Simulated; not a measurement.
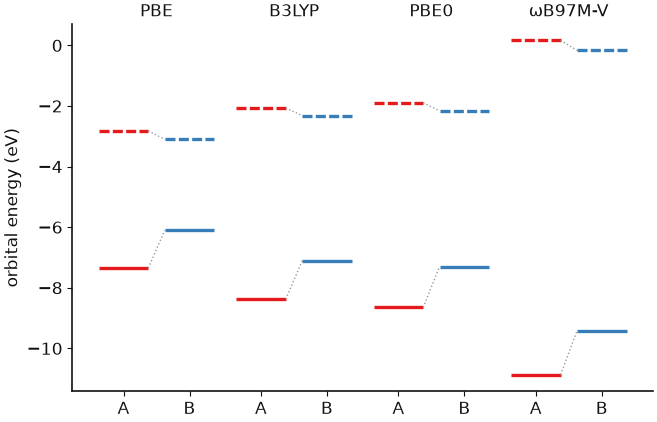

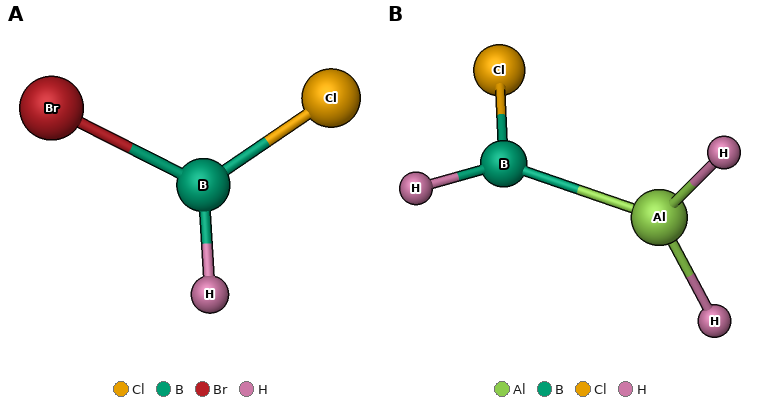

One change: A, BHBrCl (SMILES ClBBr), becomes B, AlBH₃Cl (SMILES [AlH2][BH]Cl). Br on B is replaced by AlH₂. HOMO (solid) and LUMO (dashed) computed in def2-TZVPP at PBE0-D4/def2-TZVP geometries, both minima by their frequencies, gas phase. Empty levels above zero depend strongly on the basis.

Q: What does the change do to HOMO and LUMO?

A: PBE: the HOMO rises by 1.25 eV, the LUMO falls by 0.29 eV, and the separation goes from 4.53 to 3.00 eV. B3LYP: the HOMO rises by 1.27 eV, the LUMO falls by 0.25 eV, and the separation goes from 6.31 to 4.79 eV. PBE0: the HOMO rises by 1.35 eV, the LUMO falls by 0.27 eV, and the separation goes from 6.76 to 5.14 eV. ωB97M-V: the HOMO rises by 1.46 eV, the LUMO falls by 0.33 eV, and the separation goes from 11.04 to 9.25 eV.

Q: Do the functionals agree on the effect?

A: They agree on the direction for both levels; the HOMO shift lies between 1.25 and 1.46 eV and the LUMO shift between −0.33 and −0.25 eV, while the separations themselves differ by up to 6.5 eV between functionals.
